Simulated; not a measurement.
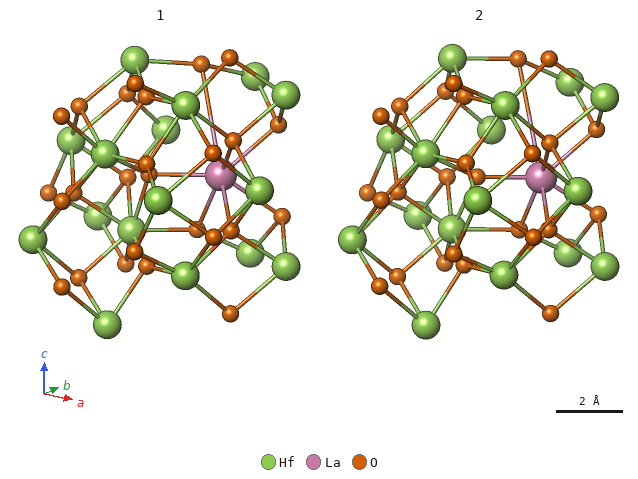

Two geometries of a defect cell of composition Hf₃₁LaO₆₃ (cell charge +1), drawn at one scale. One is the start of a relaxation, the other its converged end. The picture is a ball-and-stick view of the atoms within 5.0 Å of the atom that moves most (axes of the cell of the calculation (origin shifted)), seen slightly off an axis.

Level of theory: DFT, PBEsol, PAW, plane waves. Settings: plane-wave cutoff 420 eV; k-point mesh 1 × 1 × 1; mesh shifted by (0.25, 0.25, 0.25); collinear spin; atoms relaxed in a fixed cell; force threshold 0.03 eV/Å; at most 80 steps.

Which one is relaxed?

Structure 1 is the relaxed one. An O atom moves most: 0.34 Å roughly along [−3 1 0]. By element the largest moves are O 0.34 Å, Hf 0.28 Å, La 0.10 Å. The lattice vectors keep their values. Some distances before and after: Hf–Hf 3.276 → 3.683 Å, La–O 3.715 → 3.475 Å, La–O 1.986 → 2.197 Å, La–O 2.121 → 2.331 Å. Bond angles that change, for instance: Hf–O–La 146.7° → 134.2°, O–La–O 89.0° → 97.6°, Hf–O–La 133.9° → 125.9°. Over 6 geometry steps the energy falls by 4.742 eV per cell of the calculation. The largest force component goes from 5.2 to 0.0092 eV/Å. The program noted that the starting moments weren't kept. Cost: 12 s on 1 × NVIDIA GB200 with 8 threads of Arm Neoverse-V2, peak memory 2.3 GiB.

Limits of the set-up: the cell is charged, on a uniform background, and energies carry no finite-size correction.
